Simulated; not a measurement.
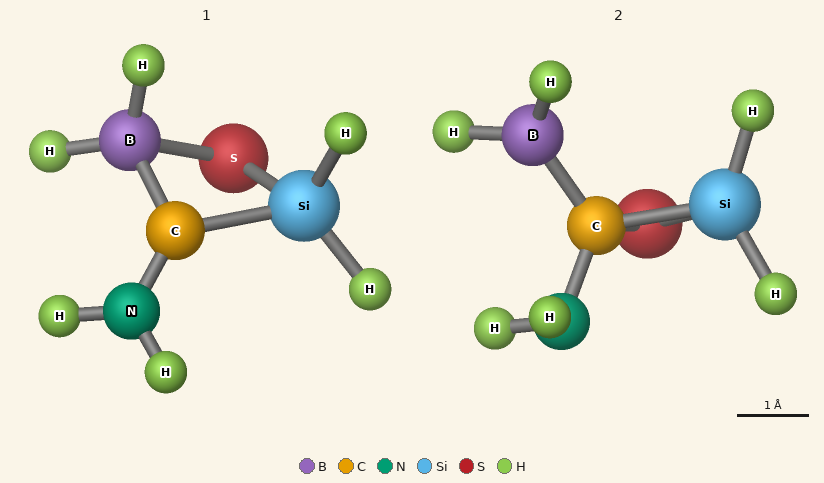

Two geometries of CH6BNSSi (coarse preliminary run), drawn at one scale. One is the start of a relaxation, the other its converged end. The picture is a ball-and-stick view, seen face on.

Theory: RKS PBE-D4/def2-SVP. Settings: force threshold 0.03 eV/Å; at most 200 steps.

Which geometry has the lower energy?

Answer. Structure 1 is the relaxed one. The start comes from a force field. The largest moves after the best rigid fit, 0.93 Å, are those of S and H atoms. By element the largest moves are S 0.93 Å, H 0.92 Å, C 0.58 Å, N 0.53 Å, B 0.51 Å, Si 0.13 Å. Near-neighbour distances that change, for instance: B–S 2.872 → 2.057 Å, C–S 1.810 → 2.494 Å, C–N 1.488 → 1.318 Å, H–Si 1.409 → 1.503 Å. New bonds form: B–S (2.87 → 2.06 Å). Bonds break: C–S (1.81 → 2.49 Å). Bond angles that change, for instance: C–Si–S 52.0° → 76.5°, C–N–H 104.0° → 123.4°, H–Si–H 127.9° → 109.7°. After 14 accepted moves (16 points after the start) the energy has fallen by 191.8 kJ/mol. Largest force component: 2.1 eV/Å at the start, 0.016 eV/Å at the end. The line search rejected the trial steps at points 11, 15 of the run, counted from 0. The run took 20 s on 4 threads of Intel Xeon @ 2.60GHz, with other jobs on the host.
